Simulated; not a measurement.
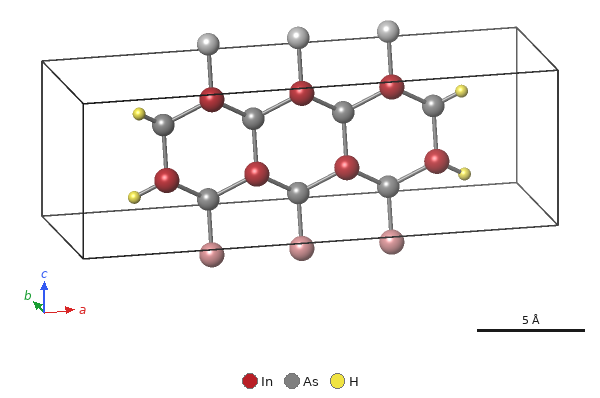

Figure 1. The input geometry (ball-and-stick view of the cell of the calculation, with the vacuum cut short, seen slightly off an axis; neighbours outside the cell are drawn fainter). An atom can appear more than once, as a periodic image.

## In7As7H4: geometry relaxation (part 1 of 3)

The run: geometry relaxation of In7As7H4 (18 atoms in the cell). Method and program: DFT PBE, scalar-relativistic, plane waves, PAW, no spin polarisation.

The run did not end well. It belongs to a series of runs on one base structure; here: armchair ribbon, 7 formula units a period, edges capped with H.

Output
```
Engine: dft, x86_64-unknown-linux-gnu
Pseudopotentials: kind: paw
Pseudopotential: In, paw, valence charge 13, recommended cutoff 420 eV (normal), In.paw
Pseudopotential: As, paw, valence charge 15, recommended cutoff 420 eV (normal), As.paw
Pseudopotential: H, paw, valence charge 1, recommended cutoff 420 eV (normal), H.paw
Functional definition: PBE
  parameter kappa = 0.804
  parameter beta = 0.06672455060314922
  exchange = pbe_x(kappa = kappa, mu = beta*pi^2/3)
  correlation = pbe_c(beta = beta)
Crystal: 18 atoms, lattice volume = 1887.828 Å³
Basis set: ecut = 420 eV, 36927 PW (Γ), exchange–correlation on 360×144×108 points (8 copies of the dense FFT grid, shifted against one another)
Bands: 120, of which v1, the nominal top of the filled ones, is band 100 counted from 1 (99 counted from 0)
Symmetry: 2 space group operations
Space group: Pm (ITA 6), of the structure as read, at distance tolerance 1.2e-4 Å
k-points: 3 of 5 (time reversal used)
Non-local potential: In, projectors of the file, l = 0: 2, l = 1: 2, l = 2: 2, l = 3: 2
Non-local potential: As, projectors of the file, l = 0: 2, l = 1: 2, l = 2: 3, l = 3: 1
Non-local potential: H, projectors of the file, l = 0: 2, l = 1: 1
PAW form: soft (Blöchl's): semilocal exchange-correlation on the pseudo side does not see the compensation charge
PAW one-centre angular grid: In, 590 points (default); XC on 64 Gauss nodes
PAW one-centre angular grid: As, 590 points (default); XC on 64 Gauss nodes
PAW one-centre angular grid: H, 110 points (default); XC on 64 Gauss nodes
Initial density: superposition of atomic densities (neutral atoms: chi_scale 0, normalization atom), corrected by the library's trained network
Initial wavefunctions: pseudopotential atomic-orbital guess
Functional: x = pbe(κ = 0.804, μ = 0.2195149727645171), c = pbe(β = 0.06672455060314922)
SCF iter   1: F=—  HF=-73237.050427 eV  |F-HF|=—  |Δ(HF+E_count)|=         —  Δρ=1.74e-3  dr2=9.94e-2  ethr=1.77e-3  ⟨swp⟩=6.7  Hψ=1487  notcnv=0  defer=12
preconditioner: auto → Resta (q_TF=auto, 1.877 Å⁻¹)  ε∞=1.6  [insulator: Δε(μ)=1.355 eV  Ē_g=12.713 eV  σ=0.050 eV  W_gap=1.00  n_scr=214 (ndim 8)  ℏωp=9.7 eV  f_vac=0.692  D(μ)=0.00/eV (n_scr^D=0)  ε∞_Penn≈1.6  vacuum switching on, ρ_ref=1.2e-2 e/Å³]
SCF iter   2: F=—  HF=-73237.062997 eV  |F-HF|=—  |Δ(HF+E_count)|=   1.26e-2  Δρ=7.84e-4  dr2=2.91e-2  ethr=4.97e-5  ⟨swp⟩=2.3  Hψ=631  notcnv=0  defer=39
SCF iter   3: F=—  HF=-73237.072930 eV  |F-HF|=—  |Δ(HF+E_count)|=   9.93e-3  Δρ=5.22e-4  dr2=3.33e-2  ethr=1.46e-5  ⟨swp⟩=2.0  Hψ=432  notcnv=0  defer=39
SCF iter   4: F=—  HF=-73237.070396 eV  |F-HF|=—  |Δ(HF+E_count)|=   2.53e-3  Δρ=1.83e-4  dr2=1.44e-3  ethr=1.46e-5  ⟨swp⟩=2.0  Hψ=373  notcnv=0  defer=39
SCF iter   5: F=—  HF=-73237.071119 eV  |F-HF|=—  |Δ(HF+E_count)|=   7.23e-4  Δρ=7.57e-5  dr2=1.50e-4  ethr=7.20e-7  ⟨swp⟩=2.0  Hψ=385  notcnv=0  defer=39
SCF iter   6: F=—  HF=-73237.071273 eV  |F-HF|=—  |Δ(HF+E_count)|=   1.54e-4  Δρ=2.52e-5  dr2=1.52e-5  ethr=7.49e-8  ⟨swp⟩=2.0  Hψ=409  notcnv=0  defer=39
SCF iter   7: F=—  HF=-73237.071458 eV  |F-HF|=—  |Δ(HF+E_count)|=   1.86e-4  Δρ=9.41e-6  dr2=4.97e-6  ethr=7.59e-9  ⟨swp⟩=2.0  Hψ=450  notcnv=0  defer=39
SCF iter   8: F=—  HF=-73237.071460 eV  |F-HF|=—  |Δ(HF+E_count)|=   1.51e-6  Δρ=3.59e-6  dr2=4.25e-7  ethr=2.49e-9  ⟨swp⟩=2.0  Hψ=402  notcnv=0  defer=39
SCF iter   9: F=-73237.071461 eV  HF=-73237.071461 eV  |F-HF|=1.16e-7  |Δ(HF+E_count)|=   7.85e-7  Δρ=1.33e-6  dr2=3.73e-8  ethr=5.00e-11  ⟨swp⟩=21.3  Hψ=3030  notcnv=0
SCF 1 converged in 9 iterations: F = -73237.071461 eV  dr2 = 3.73e-8
  greatest PAW one-centre occupation: 0.999 electrons in one spin orbital (limit 2), on the As atom at site 13 (counted from 0), in its partial waves of l = 2
relax step   1: F+E_penalty+E_count = -73237.07146075 eV  Δ(F+E_penalty+E_count) = +0.000e0 eV  max|allowed force component| = 4.518e-1 eV/Å  Δτ_max = 0.0000 Å  P = -0.055 GPa  Ω = 1887.828 Å³  fix = [a, b, alpha, beta, gamma]  reactions: a -0.102, b +0.018 GPa; alpha +0.015 GPa/rad  (9 SCF iters, dr2 threshold 1.00e-7 eV, accepted)
Crystal: 18 atoms, lattice volume = 1884.518 Å³
Basis set: ecut = 420 eV, 36871 PW (Γ), exchange–correlation on 360×144×108 points (8 copies of the dense FFT grid, shifted against one another)
Initial density: handed on by an earlier stage of this run
Initial wavefunctions: those handed on with the density
iter 1 solved again at ethr=1.30e-4 eV; its pass at ethr=3.10e-3 eV (dr2=2.61e-1 eV) is discarded
SCF iter   1: F=—  HF=-73237.411525 eV  |F-HF|=—  |Δ(HF+E_count)|=         —  Δρ=4.34e-3  dr2=2.64e-1  ethr=1.30e-4  ⟨swp⟩=4.0  Hψ=1570  notcnv=0
preconditioner: auto → Resta (q_TF=auto, 1.877 Å⁻¹)  ε∞=1.6  [insulator: Δε(μ)=1.420 eV  Ē_g=12.753 eV  σ=0.050 eV  W_gap=1.00  n_scr=214 (ndim 8)  ℏωp=9.8 eV  f_vac=0.692  D(μ)=0.00/eV (n_scr^D=0)  ε∞_Penn≈1.6  vacuum switching on, ρ_ref=1.2e-2 e/Å³]
SCF iter   2: F=—  HF=-73237.374268 eV  |F-HF|=—  |Δ(HF+E_count)|=   3.73e-2  Δρ=2.09e-3  dr2=6.64e-2  ethr=1.30e-4  ⟨swp⟩=4.3  Hψ=552  notcnv=0
SCF iter   3: F=—  HF=-73237.379882 eV  |F-HF|=—  |Δ(HF+E_count)|=   5.61e-3  Δρ=9.56e-4  dr2=7.39e-2  ethr=3.32e-5  ⟨swp⟩=4.0  Hψ=550  notcnv=0  defer=13
SCF iter   4: F=—  HF=-73237.368869 eV  |F-HF|=—  |Δ(HF+E_count)|=   1.10e-2  Δρ=2.71e-4  dr2=4.21e-3  ethr=3.32e-5  ⟨swp⟩=2.7  Hψ=424  notcnv=0  defer=32
SCF iter   5: F=—  HF=-73237.368513 eV  |F-HF|=—  |Δ(HF+E_count)|=   3.56e-4  Δρ=1.12e-4  dr2=2.79e-4  ethr=2.10e-6  ⟨swp⟩=2.0  Hψ=380  notcnv=0  defer=32
SCF iter   6: F=—  HF=-73237.368657 eV  |F-HF|=—  |Δ(HF+E_count)|=   1.44e-4  Δρ=4.26e-5  dr2=4.56e-5  ethr=1.39e-7  ⟨swp⟩=2.0  Hψ=416  notcnv=0  defer=31
SCF iter   7: F=—  HF=-73237.368666 eV  |F-HF|=—  |Δ(HF+E_count)|=   8.59e-6  Δρ=1.29e-5  dr2=4.10e-6  ethr=2.28e-8  ⟨swp⟩=2.0  Hψ=411  notcnv=0  defer=31
SCF iter   8: F=-73237.368667 eV  HF=-73237.368668 eV  |F-HF|=5.95e-8  |Δ(HF+E_count)|=   1.71e-6  Δρ=3.73e-6  dr2=4.65e-7  ethr=9.00e-10  ⟨swp⟩=19.3  Hψ=3451  notcnv=0
SCF 2 converged in 8 iterations: F = -73237.368667 eV  dr2 = 4.65e-7
[... from here on the iterations of each SCF are left out, up to the last one ...]
relax step   2: F+E_penalty+E_count = -73237.36866747 eV  Δ(F+E_penalty+E_count) = -2.972e-1 eV  max|allowed force component| = 3.831e-1 eV/Å  Δτ_max = 0.1970 Å  P = -0.046 GPa  Ω = 1884.518 Å³  energy of the carried Pulay correction = +2.198e-4 eV  fix = [a, b, alpha, beta, gamma]  reactions: a -0.110, b +0.013 GPa; alpha -0.027 GPa/rad  (8 SCF iters, dr2 threshold 1.80e-6 eV, accepted)
[... from here on the SCF iterations and repeated set-up lines of each step are left out, up to the last step ...]
SCF 3 converged in 8 iterations: F = -73237.527233 eV  dr2 = 1.52e-7
relax step   3: F+E_penalty+E_count = -73237.52723303 eV  Δ(F+E_penalty+E_count) = -1.586e-1 eV  max|allowed force component| = 3.518e-1 eV/Å  Δτ_max = 0.1946 Å  P = -0.037 GPa  Ω = 1882.599 Å³  energy of the carried Pulay correction = +3.474e-4 eV  fix = [a, b, alpha, beta, gamma]  reactions: a -0.097, b +0.018 GPa; alpha -0.020 GPa/rad  (8 SCF iters, dr2 threshold 1.80e-6 eV, accepted)
SCF 4 converged in 8 iterations: F = -73237.658160 eV  dr2 = 1.37e-7
relax step   4: F+E_penalty+E_count = -73237.65816002 eV  Δ(F+E_penalty+E_count) = -1.309e-1 eV  max|allowed force component| = 1.899e-1 eV/Å  Δτ_max = 0.1951 Å  P = -0.021 GPa  Ω = 1880.056 Å³  energy of the carried Pulay correction = +5.167e-4 eV  fix = [a, b, alpha, beta, gamma]  reactions: a -0.051, b +0.006 GPa; alpha -0.015 GPa/rad  (8 SCF iters, dr2 threshold 1.80e-6 eV, accepted)
SCF 5 converged in 8 iterations: F = -73237.732945 eV  dr2 = 7.57e-8
relax step   5: F+E_penalty+E_count = -73237.73294452 eV  Δ(F+E_penalty+E_count) = -7.478e-2 eV  max|allowed force component| = 1.497e-1 eV/Å  Δτ_max = 0.2000 Å  P = -0.014 GPa  Ω = 1879.101 Å³  energy of the carried Pulay correction = +5.803e-4 eV  fix = [a, b, alpha, beta, gamma]  reactions: a -0.036, b +0.016 GPa; alpha -0.006 GPa/rad  (8 SCF iters, dr2 threshold 1.80e-6 eV, accepted)
SCF 6 converged in 8 iterations: F = -73237.802502 eV  dr2 = 1.86e-7
relax step   6: F+E_penalty+E_count = -73237.80250233 eV  Δ(F+E_penalty+E_count) = -6.956e-2 eV  max|allowed force component| = 6.740e-2 eV/Å  Δτ_max = 0.1952 Å  P = -0.014 GPa  Ω = 1875.801 Å³  energy of the carried Pulay correction = +8.005e-4 eV  fix = [a, b, alpha, beta, gamma]  reactions: a -0.047, b +0.020 GPa; alpha +0.000 GPa/rad  (8 SCF iters, dr2 threshold 1.40e-6 eV, accepted)
SCF 7 converged in 8 iterations: F = -73237.855213 eV  dr2 = 1.82e-7
relax step   7: F+E_penalty+E_count = -73237.85521319 eV  Δ(F+E_penalty+E_count) = -5.271e-2 eV  max|allowed force component| = 1.688e-1 eV/Å  Δτ_max = 0.1958 Å  P = -0.044 GPa  Ω = 1873.777 Å³  energy of the carried Pulay correction = +9.357e-4 eV  fix = [a, b, alpha, beta, gamma]  reactions: a -0.089, b -0.008 GPa; alpha -0.015 GPa/rad  (8 SCF iters, dr2 threshold 2.84e-7 eV, accepted)
SCF 8 converged in 8 iterations: F = -73237.865714 eV  dr2 = 3.12e-7
relax step   8: F+E_penalty+E_count = -73237.86571358 eV  Δ(F+E_penalty+E_count) = -1.050e-2 eV  max|allowed force component| = 6.995e-1 eV/Å  Δτ_max = 0.1989 Å  P = +0.054 GPa  Ω = 1870.805 Å³  energy of the carried Pulay correction = +1.134e-3 eV  fix = [a, b, alpha, beta, gamma]  reactions: a -0.012, b +0.168 GPa; alpha +0.034 GPa/rad  (8 SCF iters, dr2 threshold 1.78e-6 eV, accepted)
SCF 9 converged in 8 iterations: F = -73237.862817 eV  dr2 = 2.46e-7
relax step   9: F+E_penalty+E_count = -73237.86281662 eV  Δ(F+E_penalty+E_count) = +2.897e-3 eV  max|allowed force component| = 6.199e-1 eV/Å  Δτ_max = 0.1948 Å  P = -0.140 GPa  Ω = 1867.328 Å³  energy of the carried Pulay correction = +1.367e-3 eV  fix = [a, b, alpha, beta, gamma]  (8 SCF iters, dr2 threshold 1.80e-6 eV, rejected (line search))
SCF 10 converged in 12 iterations: F = -73237.939751 eV  dr2 = 3.26e-11
relax step  10: F+E_penalty+E_count = -73237.93975052 eV  Δ(F+E_penalty+E_count) = -7.404e-2 eV  max|allowed force component| = 1.160e-1 eV/Å  Δτ_max = 0.0960 Å  P = -0.014 GPa  Ω = 1869.847 Å³  energy of the carried Pulay correction = +1.199e-3 eV  fix = [a, b, alpha, beta, gamma]  reactions: a -0.071, b +0.037 GPa; alpha +0.010 GPa/rad  (12 SCF iters, accepted)
SCF 11 converged in 8 iterations: F = -73237.970526 eV  dr2 = 8.97e-8
relax step  11: F+E_penalty+E_count = -73237.97052584 eV  Δ(F+E_penalty+E_count) = -3.078e-2 eV  max|allowed force component| = 9.217e-2 eV/Å  Δτ_max = 0.1000 Å  P = -0.015 GPa  Ω = 1868.218 Å³  energy of the carried Pulay correction = +1.308e-3 eV  fix = [a, b, alpha, beta, gamma]  reactions: a -0.071, b +0.032 GPa; alpha +0.007 GPa/rad  (8 SCF iters, dr2 threshold 8.40e-7 eV, accepted)
SCF 12 converged in 8 iterations: F = -73238.012290 eV  dr2 = 1.84e-7
relax step  12: F+E_penalty+E_count = -73238.01229038 eV  Δ(F+E_penalty+E_count) = -4.176e-2 eV  max|allowed force component| = 7.027e-2 eV/Å  Δτ_max = 0.1464 Å  P = -0.027 GPa  Ω = 1866.416 Å³  energy of the carried Pulay correction = +1.429e-3 eV  fix = [a, b, alpha, beta, gamma]  reactions: a -0.081, b +0.016 GPa; alpha -0.002 GPa/rad  (8 SCF iters, dr2 threshold 5.31e-7 eV, accepted)
SCF 13 converged in 9 iterations: F = -73238.052105 eV  dr2 = 5.14e-8
relax step  13: F+E_penalty+E_count = -73238.05210538 eV  Δ(F+E_penalty+E_count) = -3.981e-2 eV  max|allowed force component| = 8.684e-2 eV/Å  Δτ_max = 0.1935 Å  P = -0.051 GPa  Ω = 1864.309 Å³  energy of the carried Pulay correction = +1.570e-3 eV  fix = [a, b, alpha, beta, gamma]  reactions: a -0.131, b +0.020 GPa; alpha +0.001 GPa/rad  (9 SCF iters, dr2 threshold 3.09e-7 eV, accepted)
SCF 14 converged in 9 iterations: F = -73238.108247 eV  dr2 = 8.06e-8
relax step  14: F+E_penalty+E_count = -73238.10824698 eV  Δ(F+E_penalty+E_count) = -5.614e-2 eV  max|allowed force component| = 1.528e-1 eV/Å  Δτ_max = 0.1980 Å  P = -0.069 GPa  Ω = 1861.199 Å³  energy of the carried Pulay correction = +1.779e-3 eV  fix = [a, b, alpha, beta, gamma]  reactions: a -0.146, b -0.022 GPa; alpha -0.011 GPa/rad  (9 SCF iters, dr2 threshold 4.71e-7 eV, accepted)
SCF 15 converged in 8 iterations: F = -73238.152380 eV  dr2 = 2.87e-7
relax step  15: F+E_penalty+E_count = -73238.15238030 eV  Δ(F+E_penalty+E_count) = -4.413e-2 eV  max|allowed force component| = 1.235e-1 eV/Å  Δτ_max = 0.1930 Å  P = -0.091 GPa  Ω = 1860.270 Å³  energy of the carried Pulay correction = +1.842e-3 eV  fix = [a, b, alpha, beta, gamma]  reactions: a -0.175, b -0.032 GPa; alpha -0.004 GPa/rad  (8 SCF iters, dr2 threshold 1.46e-6 eV, accepted)
SCF 16 converged in 8 iterations: F = -73238.138305 eV  dr2 = 4.08e-7
relax step  16: F+E_penalty+E_count = -73238.13830458 eV  Δ(F+E_penalty+E_count) = +1.408e-2 eV  max|allowed force component| = 5.744e-1 eV/Å  Δτ_max = 0.1988 Å  P = +0.068 GPa  Ω = 1853.995 Å³  energy of the carried Pulay correction = +2.265e-3 eV  fix = [a, b, alpha, beta, gamma]  (8 SCF iters, dr2 threshold 9.53e-7 eV, rejected (line search))
SCF 17 converged in 12 iterations: F = -73238.181423 eV  dr2 = 3.94e-11
relax step  17: F+E_penalty+E_count = -73238.18142267 eV  Δ(F+E_penalty+E_count) = -2.904e-2 eV  max|allowed force component| = 5.263e-2 eV/Å  Δτ_max = 0.0971 Å  P = -0.043 GPa  Ω = 1857.469 Å³  energy of the carried Pulay correction = +2.030e-3 eV  fix = [a, b, alpha, beta, gamma]  reactions: a -0.121, b +0.020 GPa; alpha -0.003 GPa/rad  (12 SCF iters, accepted)
SCF 18 converged in 8 iterations: F = -73238.205461 eV  dr2 = 8.38e-8
relax step  18: F+E_penalty+E_count = -73238.20546132 eV  Δ(F+E_penalty+E_count) = -2.404e-2 eV  max|allowed force component| = 3.904e-2 eV/Å  Δτ_max = 0.0989 Å  P = -0.035 GPa  Ω = 1855.659 Å³  energy of the carried Pulay correction = +2.153e-3 eV  fix = [a, b, alpha, beta, gamma]  reactions: a -0.115, b +0.023 GPa; alpha -0.001 GPa/rad  (8 SCF iters, dr2 threshold 1.73e-7 eV, accepted)
SCF 19 converged in 9 iterations: F = -73238.238431 eV  dr2 = 3.73e-8
relax step  19: F+E_penalty+E_count = -73238.23843114 eV  Δ(F+E_penalty+E_count) = -3.297e-2 eV  max|allowed force component| = 3.255e-2 eV/Å  Δτ_max = 0.1487 Å  P = -0.023 GPa  Ω = 1853.423 Å³  energy of the carried Pulay correction = +2.304e-3 eV  fix = [a, b, alpha, beta, gamma]  reactions: a -0.093, b +0.026 GPa; alpha +0.006 GPa/rad  (9 SCF iters, dr2 threshold 9.52e-8 eV, accepted)
SCF 20 converged in 10 iterations: F = -73238.278319 eV  dr2 = 8.42e-9
relax step  20: F+E_penalty+E_count = -73238.27831949 eV  Δ(F+E_penalty+E_count) = -3.989e-2 eV  max|allowed force component| = 8.803e-2 eV/Å  Δτ_max = 0.1954 Å  P = -0.047 GPa  Ω = 1851.834 Å³  energy of the carried Pulay correction = +2.411e-3 eV  fix = [a, b, alpha, beta, gamma]  reactions: a -0.131, b +0.004 GPa; alpha -0.009 GPa/rad  (10 SCF iters, dr2 threshold 6.62e-8 eV, accepted)
SCF 21 converged in 9 iterations: F = -73238.317517 eV  dr2 = 7.18e-8
relax step  21: F+E_penalty+E_count = -73238.31751732 eV  Δ(F+E_penalty+E_count) = -3.920e-2 eV  max|allowed force component| = 1.630e-1 eV/Å  Δτ_max = 0.1906 Å  P = -0.059 GPa  Ω = 1848.774 Å³  energy of the carried Pulay correction = +2.618e-3 eV  fix = [a, b, alpha, beta, gamma]  reactions: a -0.122, b -0.037 GPa; alpha +0.009 GPa/rad  (9 SCF iters, dr2 threshold 4.84e-7 eV, accepted)
SCF 22 converged in 8 iterations: F = -73238.321822 eV  dr2 = 3.24e-7
relax step  22: F+E_penalty+E_count = -73238.32182167 eV  Δ(F+E_penalty+E_count) = -4.304e-3 eV  max|allowed force component| = 2.975e-1 eV/Å  Δτ_max = 0.1937 Å  P = -0.043 GPa  Ω = 1851.260 Å³  energy of the carried Pulay correction = +2.450e-3 eV  fix = [a, b, alpha, beta, gamma]  reactions: a -0.101, b +0.007 GPa; alpha -0.008 GPa/rad  (8 SCF iters, dr2 threshold 1.66e-6 eV, accepted)
SCF 23 converged in 9 iterations: F = -73238.390449 eV  dr2 = 8.29e-8
relax step  23: F+E_penalty+E_count = -73238.39044912 eV  Δ(F+E_penalty+E_count) = -6.863e-2 eV  max|allowed force component| = 1.416e-1 eV/Å  Δτ_max = 0.1954 Å  P = -0.098 GPa  Ω = 1846.745 Å³  energy of the carried Pulay correction = +2.756e-3 eV  fix = [a, b, alpha, beta, gamma]  reactions: a -0.161, b -0.081 GPa; alpha -0.019 GPa/rad  (9 SCF iters, dr2 threshold 1.80e-6 eV, accepted)
SCF 24 converged in 9 iterations: F = -73238.428977 eV  dr2 = 6.58e-8
relax step  24: F+E_penalty+E_count = -73238.42897696 eV  Δ(F+E_penalty+E_count) = -3.853e-2 eV  max|allowed force component| = 1.084e-1 eV/Å  Δτ_max = 0.1933 Å  P = -0.077 GPa  Ω = 1845.108 Å³  energy of the carried Pulay correction = +2.867e-3 eV  fix = [a, b, alpha, beta, gamma]  reactions: a -0.138, b -0.053 GPa; alpha -0.020 GPa/rad  (9 SCF iters, dr2 threshold 1.25e-6 eV, accepted)
SCF 25 converged in 8 iterations: F = -73238.464784 eV  dr2 = 2.13e-7
relax step  25: F+E_penalty+E_count = -73238.46478413 eV  Δ(F+E_penalty+E_count) = -3.581e-2 eV  max|allowed force component| = 3.605e-2 eV/Å  Δτ_max = 0.1939 Å  P = -0.048 GPa  Ω = 1843.549 Å³  energy of the carried Pulay correction = +2.972e-3 eV  fix = [a, b, alpha, beta, gamma]  reactions: a -0.103, b -0.018 GPa; alpha -0.007 GPa/rad  (8 SCF iters, dr2 threshold 7.35e-7 eV, accepted)
SCF 26 converged in 9 iterations: F = -73238.497012 eV  dr2 = 6.66e-8
relax step  26: F+E_penalty+E_count = -73238.49701219 eV  Δ(F+E_penalty+E_count) = -3.223e-2 eV  max|allowed force component| = 3.516e-2 eV/Å  Δτ_max = 0.1956 Å  P = -0.043 GPa  Ω = 1841.358 Å³  energy of the carried Pulay correction = +3.121e-3 eV  fix = [a, b, alpha, beta, gamma]  reactions: a -0.091, b -0.018 GPa; alpha -0.000 GPa/rad  (9 SCF iters, dr2 threshold 8.12e-8 eV, accepted)
SCF 27 converged in 11 iterations: F = -73238.526959 eV  dr2 = 3.56e-10
```

The PBE cell relaxation behind this (18 atoms in its input) lasted 8.1 min of wall time on 4 threads of AMD EPYC 9R45 (Zen 5), with a peak memory of 3.2 GiB. Command: `dft run input.yaml --threads 4 --pin off --max-ram 11264MiB --backend cpu --events-out ev --progress --plain --runs-dir out`. The host was shared, so the time is rough. The program was a development build.
